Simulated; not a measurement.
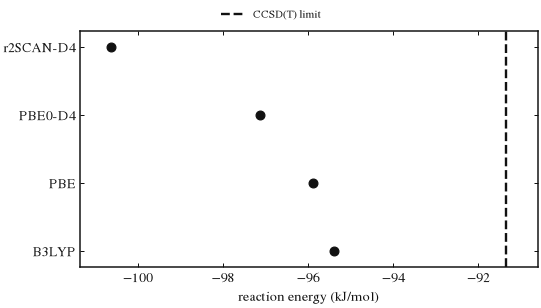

Electronic reaction energy of TiNH₅O₃ ([NH2][Ti]([OH])([OH])[OH]) + HCl (Cl) → TiH₃O₃Cl ([OH][Ti]([OH])([OH])[Cl]) + NH₃ (N) (SMILES in brackets) at several levels (functionals in def2-TZVPP unless a basis is named), isolated molecules at PBE0-D4 triple-zeta geometries, minima by their frequencies, no zero-point or thermal terms. The line is frozen-core CCSD(T) at the basis limit (MP2 extrapolated from triple and quadruple zeta, plus CCSD(T) less MP2 in a smaller set). No dispersion term is added to PBE and B3LYP.

Q: What do zero-point energy and temperature add?

A: Zero-point change 9.8 kJ/mol; at 298.15 K and 1 bar the CCSD(T) limit plus thermal terms gives an enthalpy of reaction of −81.3 and a free energy of −83.8 kJ/mol (harmonic PBE0-D4 modes, ideal gas).

Q: What range do the values span, the line included?

A: From −100.6 kJ/mol (r2SCAN-D4) to −91.3 kJ/mol (CCSD(T) limit).

Known limits of this run: no scalar relativity up to krypton; outer-core shells are correlated without core-valence functions, which makes the correlated values less sure.
